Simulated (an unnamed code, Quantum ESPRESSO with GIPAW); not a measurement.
# ¹⁷O MAS NMR of amorphous B₄Si₁₁O₂₈, calculated

The model of amorphous boron-doped silica has 43 atoms (B₄Si₁₁O₂₈). It was melted and quenched by classical molecular dynamics and then relaxed with PBE. GIPAW shieldings (PBE, Quantum ESPRESSO) of its 28 O atoms became shifts by a line fitted to 7 measured values of crystals (zero: liquid water), with a scatter of 5.0 ppm, and field gradients by the unnamed code gave the quadrupolar shapes. The spectrum is drawn for fast spinning at 18.8 T, each atom's line broadened by 8 ppm. The legend counts the atoms of each kind.

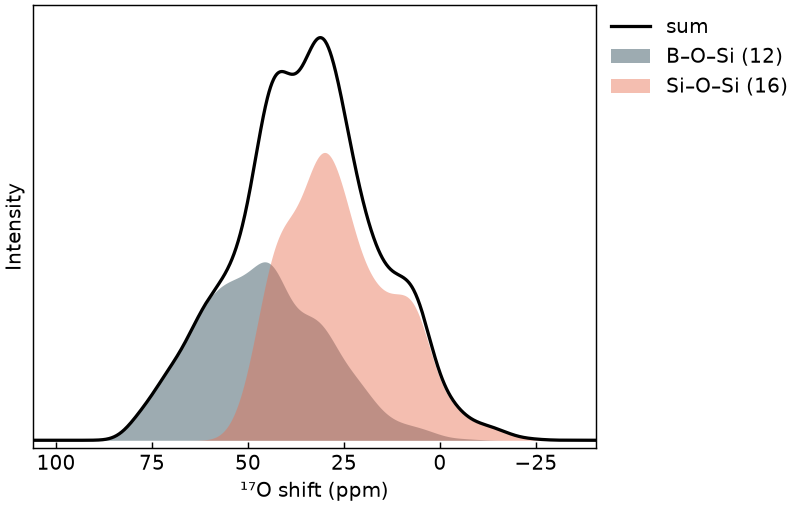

On average the isotropic shift is 68.7 ppm for B–O–Si and 47.0 ppm for Si–O–Si. Each atom has its own shift. A real glass has so many that they merge into a smooth band; with 28 atoms single humps mean little. At 18.8 T the second-order quadrupolar effect moves the lines to the right of these isotropic shifts, by 22 ppm on average, and gives them a tail; both fall with the square of the field. Computed so, ¹⁷O couplings come out about 10 to 20 % above those measured in silica. Real glasses cool far more slowly; the model shows how kinds of atom differ, and its counts of them shouldn't be taken over.

Measured cost of this study's runs, whether or not they are used above (PBE, Si11B4O28, 43 atoms), on shared hosts:

| program | run | k-mesh | cutoff | hardware | wall time |
| --- | --- | --- | --- | --- | --- |
| unnamed code | cell relaxation | 2×2×2 | 420 eV | 5 threads of Intel Xeon at 2.30GHz | 90 s |
| unnamed code | SCF and fields at the nuclei | 2×2×2 | 420 eV | 5 threads of Intel Xeon at 2.30GHz | 20 s |

Each time is that of one step. Some steps read the files of earlier runs, which need not all be listed here.

[This study's Quantum ESPRESSO runs used a patched development version (8.0dev).]
